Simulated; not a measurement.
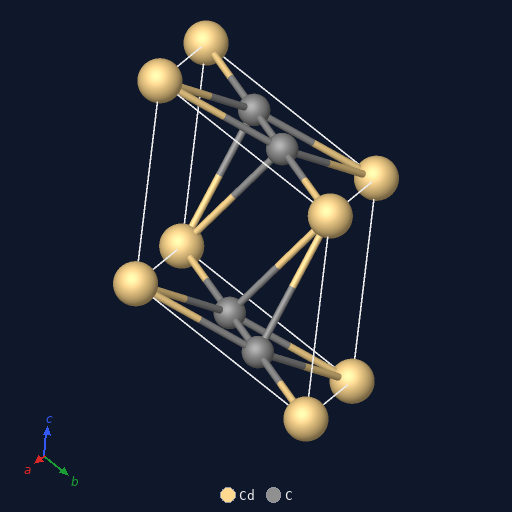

System: CdC₂, space group I4/mmm (No. 139) (cell built by us, not taken from a database). The picture shows the cell.

Starting cell:
```xyz
3
Lattice="-1.8410 1.8410 2.7536 1.8410 -1.8410 2.7536 1.8410 1.8410 -2.7536" Properties=species:S:1:pos:R:3 pbc="T T T"
Cd    0.0000    0.0000    0.0000
C     0.0000    0.0000    3.3773
C     0.0000    0.0000    2.1299
```

Computed with an electronic-structure code: Born effective charges by linear response at the zone centre, in units of the proton charge, Cartesian axes of the given cell; plane waves with PAW datasets. Level: PBEsol, no spin polarisation.

| setting | value |
| --- | --- |
| wave cutoff | 420 eV |
| k mesh | 8×8×8 |
| occupations | fixed |
| pressure | 14 GPa |

Describe the result: the mean Born effective charge of each atom. The cases: Cd; C 1; C 2.

The largest in size is that of Cd, 2.44 e, and the charges add up to 0.00 e. Cd is the most anisotropic: its diagonal components run from 1.92 to 2.70 e.

```json
{"atom": "Cd", "mean Born effective charge (e)": "2.44", "Born charge xx (e)": "2.703", "Born charge zz (e)": "1.92"}
{"atom": "C 1", "mean Born effective charge (e)": "-1.22", "Born charge xx (e)": "-1.352", "Born charge zz (e)": "-0.96"}
{"atom": "C 2", "mean Born effective charge (e)": "-1.22", "Born charge xx (e)": "-1.352", "Born charge zz (e)": "-0.96"}
```

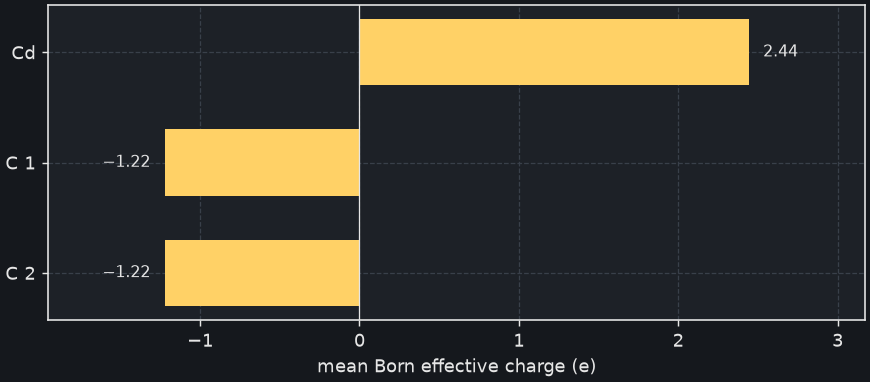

Caveats: relaxed tensor left out for unstable modes.

Time and hardware: the PBEsol phonon run behind this needed 78 s on one thread (processor not recorded). The program was a development build.
